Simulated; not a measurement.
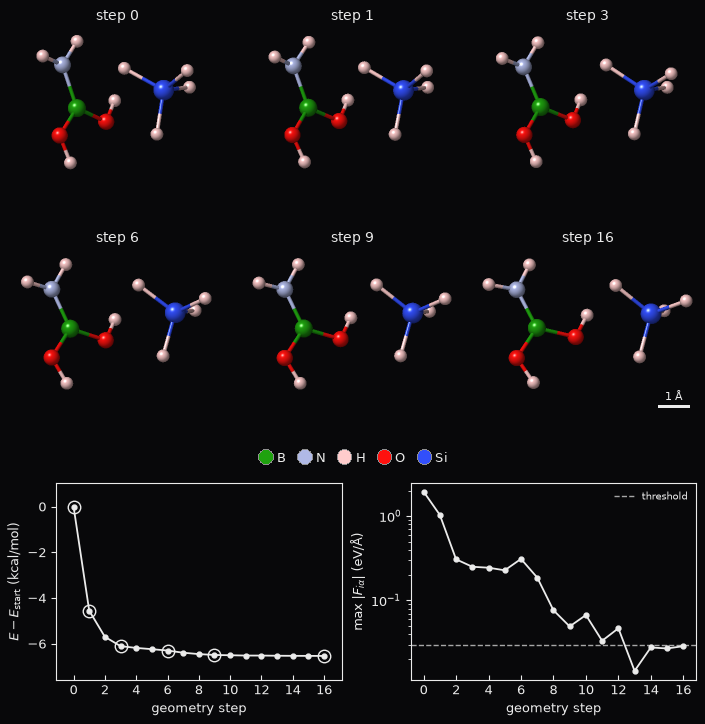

Frames of a relaxation of BSiNH8O2, marked on the history of the run. Style: ball-and-stick. Shown at a tilt.

The run was meant to prepare an end point of a later path (reaction) calculation, from a guessed geometry; whether the relaxed structure still is that end point isn't judged here.

Theory: RKS PBE0/6-31G* in the program. Settings: no spin polarisation; force threshold 0.03 eV/Å; at most 50 steps.

### What happens along the run?

The atom that moves furthest after the best rigid fit is an H atom (1.03 Å). By element the largest moves are H 1.03 Å, N 0.61 Å, Si 0.59 Å, O 0.48 Å, B 0.34 Å. Some distances before and after: B–N 1.482 → 1.414 Å, H–Si 1.472 → 1.488 Å, B–O 1.377 → 1.386 Å, B–O 1.365 → 1.372 Å. The energy falls by 6.53 kcal/mol in 16 geometry steps. Largest force component: 1.9 eV/Å at the start, 0.029 eV/Å at the end. The run took 18 s on 2 threads of AMD EPYC 9R45 96-Core Processor (Zen 5), with other jobs on the host, peak memory 0.22 GiB. From step 0 to 1: an H atom moves most (0.20 Å), energy −4.55 kcal/mol. From step 1 to 3: an H atom moves most (0.33 Å), energy −1.55 kcal/mol. From step 3 to 6: an H atom moves most (0.24 Å), energy −0.19 kcal/mol. From step 6 to 9: H atoms move most (0.17 Å), energy −0.19 kcal/mol. From step 9 to 16: an H atom moves most (0.26 Å), energy −0.04 kcal/mol.

```tsv
step	E − E(0), kcal/mol	largest force component, eV/Å
0	0.00	1.9491
1	-4.55	1.0334
2	-5.70	0.3075
3	-6.10	0.2510
4	-6.18	0.2445
5	-6.24	0.2279
6	-6.30	0.3108
7	-6.39	0.1870
8	-6.45	0.0765
9	-6.49	0.0492
10	-6.50	0.0671
11	-6.52	0.0332
12	-6.52	0.0468
13	-6.52	0.0146
14	-6.53	0.0277
15	-6.53	0.0270
16	-6.53	0.0287
```

Limits of the set-up: the start holds two separate molecules, 2.3 Å apart at their closest, whose relative position is a soft coordinate and is computed without a dispersion correction.
